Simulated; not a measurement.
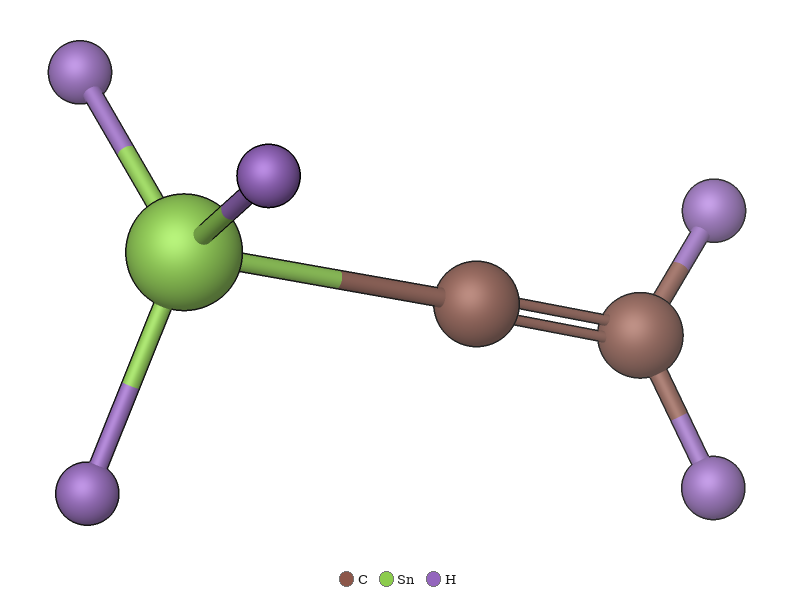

The picture shows a molecular structure as a ball-and-stick model. Double and triple bonds are drawn as two and three sticks.

The species has charge +1 and is a spin singlet. The computed structure is the end point of a PBE0-D4/def2-TZVP optimisation. No frequency run is at hand to confirm it as a minimum.

**Give the formula.**

C₂H₅Sn⁺, 8 atoms: 2 carbon, 5 hydrogen and 1 tin.

**How many bonds of each kind are drawn?**

3 Sn–H, 2 C–H, 1 C–C, 1 C–Sn.

**What is its SMILES?**

C=[C+][SnH3]

Time and hardware: the PBE0-D4/def2-TZVP relaxation behind this (8 atoms in its input) took 23 s of wall time on 2 threads of Arm Neoverse V2. The host was shared, so the time is rough. The program was a development build.
